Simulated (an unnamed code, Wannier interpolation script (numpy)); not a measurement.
**Berry curvature and Hall response of 1T ReFI monolayer**

How large a transverse current does the Berry curvature of 1T ReFI monolayer drive, and how does it follow the filling?

Main program and level: unnamed code; PBE, plane waves, spinors with spin–orbit coupling; Wannier interpolation.

### 1. The structure

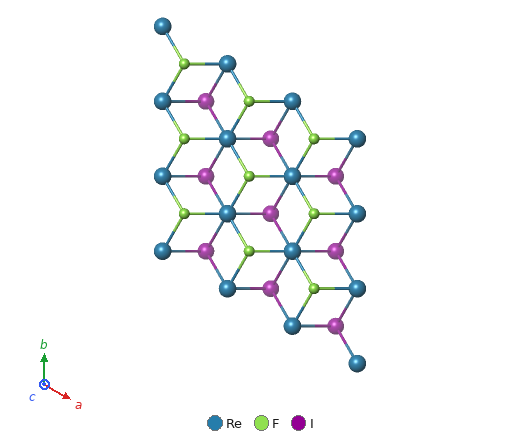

Start, viewed from above; rhenium blue, fluorine green, iodine purple. 3×3×1 cells are drawn. Some periodic images of atoms are drawn too.

The cell holds 3 atoms: 1 Re, 1 F and 1 I. Cell: a = 3.416 Å, b = 3.416 Å, c = 15.940 Å, α = 90.0°, β = 90.0°, γ = 120.0°. own sheet built from covalent radii, 13 A of vacuum; start for a relaxation. Vacuum lies along c.

 

### 2. Coarse relaxation

The built sheet is only a guess, so atoms and in-plane cell are relaxed first, cheaply: no spin–orbit coupling and a coarse mesh. The height of the cell is held.

Contents of input.yaml:

```yaml
crystal:
  lattice:
    - [3.41628, 0.0, 0.0]
    - [-1.70814, 2.958585, 0.0]
    - [0.0, 0.0, 15.94]
  atoms:
    - { symbol: Re, position: [0.0, 0.0, 0.52408409], spin: 2.0 }
    - { symbol: F, position: [0.33333333, 0.66666667, 0.58019621] }
    - { symbol: I, position: [0.66666667, 0.33333333, 0.3957197] }
magnetization:
  spin_polarized: true
kpoints:
  mp_grid: { grid: [6, 6, 1] }
scf:
  occupations: { method: fermi_dirac, width: 0.05 }
  max_iter: 100
  lower_state_search: "off"
hamiltonian:
  xc: pbe
  pseudopotentials: { kind: paw, paw: { folder: soft_1 } }
relax:
  adjacent_minimum: "off"
  f_tol: 0.05
  max_steps: 40
  cell: { fix: [c, alpha, beta] }
```

Run with:

```console
$ dft run input.yaml --threads 4 --pin off --max-ram 10240MiB --backend cpu --events-out ev --progress --plain --runs-dir out
```

Numbers of over 12 decimals in the logs are rounded to 6 here.

The log of the run:

```text
Engine: dft, x86_64-unknown-linux-gnu
Pseudopotentials: kind: paw
Pseudopotential: Re, paw, valence charge 15, recommended cutoff 420 eV (normal), soft_1/Re.paw
Pseudopotential: F, paw, valence charge 7, recommended cutoff 420 eV (normal), soft_1/F.paw
Pseudopotential: I, paw, valence charge 17, recommended cutoff 420 eV (normal), soft_1/I.paw
[...]
F+E_penalty+E_count = -19186.88508708 eV   max|allowed force component| = 7.529e-3 eV/Å   (the final SCF, on the basis selected at the relaxed cell)
  cell:  # Å, volume = 181.9479 Å³
    - [3.630480, 0.0, 0]
    - [-1.815240, 3.144088, 0]
    - [0, 0, 15.94]
  atoms:
    - { symbol: Re, position: [0, 0, 0.505108] }
    - { symbol: F, position: [0.333333, 0.666667, 0.582371] }
    - { symbol: I, position: [0.666667, 0.333333, 0.412521] }
[key lines of the parts left out:]
SCF converged after 8 iterations
Magnetization: -0.0000 μB (19.5000 up, 19.5000 down)
Free energy (F): -19186.885087 eV
Fermi energy:    1.152936 eV
P = ⅓ Tr σ = 0.0120 GPa (0.120 kbar)
```

Wall time 24 s (4 threads of Intel Xeon Platinum 8488C (Sapphire Rapids), shared host); peak memory 0.51 GiB; 83 s of CPU time.

Step by step:

```
step  energy less that of the first step (eV)  largest force component (eV/Å)  pressure (GPa)  volume (Å³)
   1                                   0.0000                          2.9675            0.34       161.11
   2                                  -0.4946                          0.8610            1.77       155.24
   3                                  -0.5084                          0.6088           -1.74       158.91
   4                                  -0.5551                          0.1126            0.20       156.68
   5                                  -0.5571                          0.0780            0.06       157.31
   6                                  -0.6067                          0.7039           -0.26       162.74
   7                                  -0.3983                          4.0367            1.32       178.50
   8                                  -0.6839                          0.7306           -0.41       170.36
   9                                  -0.7224                          0.7223            0.21       178.33
  10                                  -0.7354                          0.1111            0.10       178.08
  11                                  -0.7369                          0.0155           -0.02       179.92
 12*                                  -0.7504                          0.0180            0.10       179.92
  13                                  -0.7512                          0.0072            0.01       181.95
 14*                                  -0.7519                          0.0075            0.01       181.95
```

Relaxation steps marked * repeat the geometry before them on a plane-wave basis chosen anew for their cell, so energy and pressure can jump there. Relaxation step 7 was tried and not accepted.

The run keeps the 6 symmetry operations that it works with, so distortions that break them were not tested.

```
cell as run  before  after  change
      a (Å)   3.416  3.630  +6.3 %
      b (Å)   3.416  3.630  +6.3 %
```

The atoms that moved most (Å, along periodic axes as changes of fractional coordinates times the final cell, across vacuum about the mean position):

```
atom     dx     dy      dz  length
 Re1  0.000  0.000  -0.302   0.302
  I3  0.000  0.000   0.268   0.268
  F2  0.000  0.000   0.035   0.035
```

The relaxed structure:

```xyz
3
Lattice="3.6305 0.0000 0.0000 -1.8152 3.1441 0.0000 0.0000 0.0000 15.9400" Properties=species:S:1:pos:R:3
Re    0.0000    0.0000    8.0514
F     0.0000    2.0961    9.2830
I     1.8152    1.0480    6.5756
```

### 3. Relaxation

A finer mesh and a tighter force limit carry the relaxation on; a new start also renews the basis for the changed cell.

input.yaml, the sections that differ from step 2:

```yaml
crystal:
  lattice:
    - [3.6304801615, 0.0, 0.0]
    - [-1.8152400808, 3.1440880478, 0.0]
    - [0.0, 0.0, 15.94]
  atoms:
    - { symbol: Re, position: [0.0, 0.0, 0.5051083371], spin: 2.0 }
    - { symbol: F, position: [0.3333333333, 0.6666666667, 0.5823707999] }
    - { symbol: I, position: [0.6666666667, 0.3333333333, 0.412520863] }
kpoints:
  mp_grid: { grid: [8, 8, 1] }
relax:
  adjacent_minimum: "off"
  f_tol: 0.01
  max_steps: 60
  cell: { fix: [c, alpha, beta] }
# magnetization, scf, hamiltonian: as in step 2
```

The log of the run:

```text
[...]
Crystal: 3 atoms, lattice volume = 181.948 Å³
Basis set: ecut = 420 eV, 3533 PW (Γ), exchange–correlation on 50×50×216 points (8 copies of the dense FFT grid, shifted against one another)
Bands: 25, of which v1, the nominal top of the filled ones, is band 20 counted from 1 (19 counted from 0)
Symmetry: 6 space group operations
[...]
--- Relaxed structure (5 steps of the walk, 4 accepted, 1 SCFs on fresh bases) ---
[...]
cell:  # Å, volume = 189.7172 Å³
    - [3.707182, 2.94774241700372e-11, 0]
    - [-1.853591, 3.210514, 0]
    - [0, 0, 15.94]
  atoms:
    - { symbol: Re, position: [4.652395373150419e-19, -1.1630988433036272e-19, 0.506348] }
    - { symbol: F, position: [0.333333, 0.666667, 0.577263] }
    - { symbol: I, position: [0.666667, 0.333333, 0.416389] }
[key lines of the parts left out:]
SCF converged after 9 iterations
Magnetization: 0.9998 μB (19.9999 up, 19.0001 down)
Free energy (F): -19186.948935 eV
Fermi energy:    1.092668 eV
P = ⅓ Tr σ = 0.0178 GPa (0.178 kbar)
```

Wall time 11 s (4 threads); peak memory 0.54 GiB; 40 s of CPU time.

Step by step:

```
step  energy less that of the first step (eV)  largest force component (eV/Å)  pressure (GPa)  volume (Å³)
   1                                   0.0000                          0.2024            0.27       181.95
   2                                  -0.0193                          0.1001            0.23       188.92
   3                                  -0.0168                          0.3031           -0.32       190.18
   4                                  -0.0203                          0.0173            0.04       189.38
   5                                  -0.0203                          0.0002           -0.01       189.72
  6*                                  -0.0235                          0.0010            0.02       189.72
```

Relaxation steps marked * repeat the geometry before them on a plane-wave basis chosen anew for their cell, so energy and pressure can jump there. Relaxation step 3 was tried and not accepted.

Forces are held to the 6 operations that the run works with; a distortion that breaks them can't arise in this run.

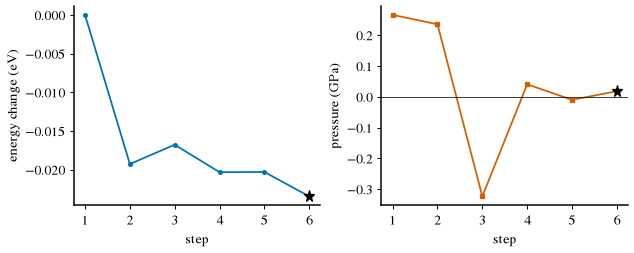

Energy and pressure along the relaxation. Stars mark steps on a basis chosen anew.

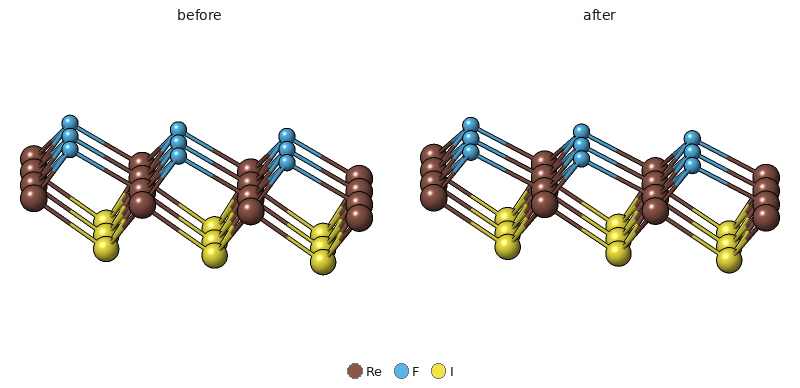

The structure before and after the relaxation, drawn at the same scale.

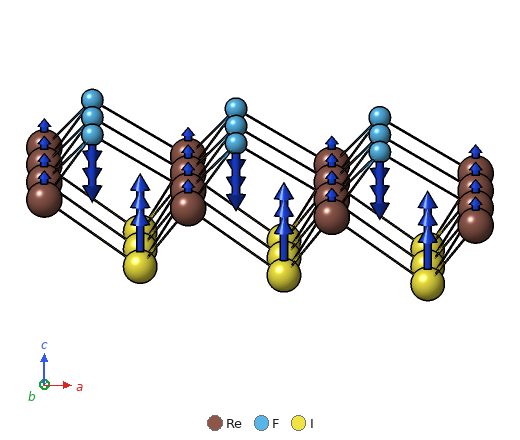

Displacements in the relaxation, exaggerated, measured against the changing cell; the longest in the cell stands for 0.08 Å. 3×3×1 cells are drawn. Some periodic images of atoms are drawn too.

```
cell as run  before  after  change
      a (Å)   3.630  3.707  +2.1 %
      b (Å)   3.630  3.707  +2.1 %
```

The atoms that moved most (Å, along periodic axes as changes of fractional coordinates times the final cell, across vacuum about the mean position):

```
atom     dx     dy      dz  length
  F2  0.000  0.000  -0.081   0.081
  I3  0.000  0.000   0.062   0.062
 Re1  0.000  0.000   0.020   0.020
```

Final coordinates:

```xyz
3
Lattice="3.7072 0.0000 0.0000 -1.8536 3.2105 0.0000 0.0000 0.0000 15.9400" Properties=species:S:1:pos:R:3
Re    0.0000    0.0000    8.0712
F     0.0000    2.1403    9.2016
I     1.8536    1.0702    6.6372
```

The net moment goes from 0.00 to 1.00 μB between the two meshes, so the state isn't converged in the mesh.

The relaxations use PAW potentials, the runs below norm-conserving ones.

### 4. SCF on spinors

Anomalous and spin Hall currents need spin–orbit coupling here, so the states are spinors from the start. The run fixes the density and the energy scale for the windows of the Wannier step. With the coupling on, the direction of the moments lowers the symmetry and decides which components may be finite. A path through the zone is solved too, as a test for the model.

Starting order: parallel moments, majority spin along (0.00, 0.00, 1.00).

Contents of input.yaml:

```yaml
crystal:
  lattice:
    - [3.7071820553, 0.0, 0.0]
    - [-1.8535910277, 3.2105138364, 0.0]
    - [0.0, 0.0, 15.94]
  atoms:
    - { symbol: Re, position: [0.0, 0.0, 0.5063481725], spin: 2.0, spin_axis: [0.0, 0.0, 1.0] }
    - { symbol: F, position: [0.3333333333, 0.6666666667, 0.5772627362] }
    - { symbol: I, position: [0.6666666667, 0.3333333333, 0.4163890913] }
kpoints:
  mp_grid: { grid: [7, 7, 1] }
  band_path:
    path:
      - [0.0, 0.0, 0.0]
      - [0.5, 0.0, 0.0]
      - [0.3333333333, 0.3333333333, 0.0]
      - [0.0, 0.0, 0.0]
    npoints: 15
scf:
  occupations: { method: fermi_dirac, width: 0.05 }
  n_extra_bands: 9
  max_iter: 120
  lower_state_search: "off"
hamiltonian:
  xc: pbe
  pseudopotentials: { kind: nc_fr }
magnetization:
  noncollinear: true
  spin_orbit: true
basis:
  ecutwfc: 910.0
output:
  write_bands: true
  eigenvalues: true
checkpoint:
  write: ck
```

The log of the run:

```text
Warning: basis.ecutwfc = 910 eV is below the records' recommended 1142.878222 eV, and the density's cutoff is lower with it unless basis.ecutrho_ratio is high enough to keep the records' density cutoff: compare with a run at a higher cutoff
[...]
Crystal: 3 atoms, lattice volume = 189.717 Å³
Basis set: ecut = 910 eV, 11713 PW (Γ)
Bands: 38, of which v1, the nominal top of the filled ones, is band 29 counted from 1 (28 counted from 0)
Symmetry: 3 space group operations + 3 with time reversal
[...]
k-points: 12 of 49 (time reversal used)
Projection manifold: j_resolved (fully-relativistic pseudo-atomic orbitals)
[...]
Starting moments: Σ|m| = 2 μB on 1 of 3 sites
[...]
SCF iter   1: F=—  HF=-3387.301455 eV  |F-HF|=—  |Δ(HF+E_count)|=         —  Δρ=4.63e-2  dr2=6.46e0  dr2_m=7.60e-1  ethr=3.10e-3  |M|=9.42e-1 ∫|m|=1.11e0 μB  |m|>n=1.5e-1 m-floor=1.5e-1 τ_xc=0.0e0 mc-row=1.5e-1  β_m=0.30  ⟨swp⟩=12.8  Hψ=3051  notcnv=0  defer=2
[...]
SCF iter  21: F=-3386.139762 eV  HF=-3386.139762 eV  |F-HF|=1.91e-11  |Δ(HF+E_count)|=   3.13e-9  Δρ=3.43e-7  dr2=1.23e-10  dr2_m=1.17e-10  ethr=2.62e-11  |M|=8.37e-1 ∫|m|=9.15e-1 μB  |m|>n=7.0e-3 m-floor=7.0e-3 τ_xc=7.4e-3 mc-row=7.0e-3 uncertified=6  ⟨swp⟩=1.5  Hψ=1207  notcnv=0
SCF 1 converged in 21 iterations: F = -3386.139762 eV  dr2 = 1.23e-10
NSCF: frozen V_eff on 46 k-points
SCF converged after 21 iterations
Magnetization: |M| = 0.8368 μB,  M = (+0.0000, -0.0000, +0.8368) μB
Absolute magnetization: 0.9149 μB (∫|m|)
  site 0: m = (+0.0000, -0.0000, +0.5999) μB, |m| = 0.5999 μB  (R = 1.00 Å)
  site 1: m = (+0.0000, -0.0000, +0.0152) μB, |m| = 0.0152 μB  (R = 1.00 Å)
  site 2: m = (-0.0000, -0.0000, -0.0095) μB, |m| = 0.0095 μB  (R = 1.06 Å)
Free energy (F): -3386.139762 eV
[...]
Internal energy: -3386.119690 eV  (E = F + TS)
E sigma→0 (E₀):  -3386.129726 eV
Entropy (-TS):   -0.020073 eV (-6.691 meV/atom)
Fermi energy:    0.664970 eV
[...]
--- Band table (eV; the first three rows and the last of 12) ---
  k-point 0: bands = [... 25 lower, -0.7020, -0.5007, -0.2360, 0.0547, 0.3552, 2.1216, 2.2525, 2.6274, ... 5 higher]
  k-point 1: bands = [... 25 lower, -0.5172, -0.4168, -0.1113, 0.2161, 0.5156, 1.9052, 2.2534, 2.6164, ... 5 higher]
  k-point 2: bands = [... 25 lower, -0.5474, -0.1903, 0.0906, 0.5448, 0.7635, 1.5067, 1.9112, 2.5414, ... 5 higher]
  k-point 11: bands = [... 25 lower, -0.2818, 0.1382, 0.2914, 0.4909, 0.6761, 1.5514, 1.9164, 2.7404, ... 5 higher]
```

It took 66 s on 4 threads; peak memory 2 GiB.

In the SCF lines HF is the Harris–Foulkes energy and dr2 the Hartree energy of the density residual, in eV; the loop may stop once dr2 is under the threshold and the program's other checks hold. Hψ counts applications of the Hamiltonian.

Numbers from this step:

* Fermi energy: 0.6650 eV
* magnetization: 0.8368 μB

Spin moment about the atom, smooth weight 0.5 Å wide by atom:

```
atom  x (μB)  y (μB)  z (μB)   size
 Re1   0.000   0.000   0.593  0.593
  F2   0.000   0.000   0.049  0.049
  I3   0.000   0.000   0.011  0.011
```

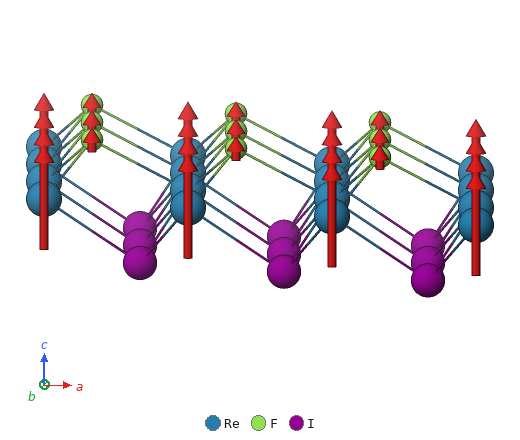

Spin moment about the atom, smooth weight 0.5 Å wide as arrows, the longest 0.593 μB. Each arrow also spans its atom, so small moments look longer than they are. 3×3×1 cells are drawn. Some periodic images of atoms are drawn too.

The run ends ferromagnetic, in the typed pattern.

The cutoff lies under the one recommended for these potentials, to save time; total energies need not be converged at it.

### 5. Topological invariants

The run restarts from the converged density, follows the filled states over planes of the zone, and reads parities where the symmetry of the state allows it.

input.yaml, the sections that differ from step 4:

```yaml
kpoints:
  mp_grid: { grid: [7, 7, 1] }
checkpoint:
  read: ck
output:
  topological_invariants: true
# crystal, scf, hamiltonian, magnetization, basis: as in step 4
```

The log of the run:

```text
[...]
Crystal: 3 atoms, lattice volume = 189.717 Å³
Basis set: ecut = 910 eV, 11713 PW (Γ)
Bands: 38, of which v1, the nominal top of the filled ones, is band 29 counted from 1 (28 counted from 0)
Symmetry: 3 space group operations + 3 with time reversal
[...]
k-points: 12 of 49 (time reversal used)
[...]
the run has no time-reversal symmetry; each plane has a Chern number C
  bands 29 and 30 are separated throughout the plane, as estimated from the states at the SCF's k-points
  smallest direct gap kept (no minimum is searched for): 0.0305 eV, known to 6.6e-4 eV, at k = (0.6071, 0.7857, 0.0000) in reciprocal vectors
  plane       C
  k3 = 0      2
[key lines of the parts left out:]
Converged-ψ floor refinement (derivative, response, wavefunction or occupation consumer): ⟨swp⟩=7.8  Hψ=2008  notcnv=0
SCF converged after 3 iterations
Magnetization: |M| = 0.8368 μB,  M = (+0.0000, -0.0000, +0.8368) μB
Free energy (F): -3386.139762 eV
Fermi energy:    0.664962 eV
```

It took 57 s on 4 threads; peak memory 4 GiB.

Planes of the zone:

```
normal   place          result
    b3  centre  Chern number 2
```

A finite Chern number means a quantised Hall conductance where the Fermi energy lies in the gap. But these bands overlap the next ones in energy by 0.44 eV, so the system conducts: the index belongs to the lowest 29 bands, and no quantised response follows.

(Continued in part 2 of 3.)

[Logs and program files are shortened in this print: banners, set-up blocks, solver, clock and traceback lines can be left out without a mark of their own.]

[Logs are printed without paths, hosts, clocks, repeated set-up lines and the standing remarks that a program may print on its own settings, such as how far it seeks lower states.]

[Hosts, paths, dates, database ids (printed as entryN), source tags and the programs' standing remarks are cut or masked in the printed files.]

[Where a cell is said to come from a database of computed structures, the database is the Materials Project.]

[Lattice constants of own cells that a recipe calls measured were typed without a cited source.]
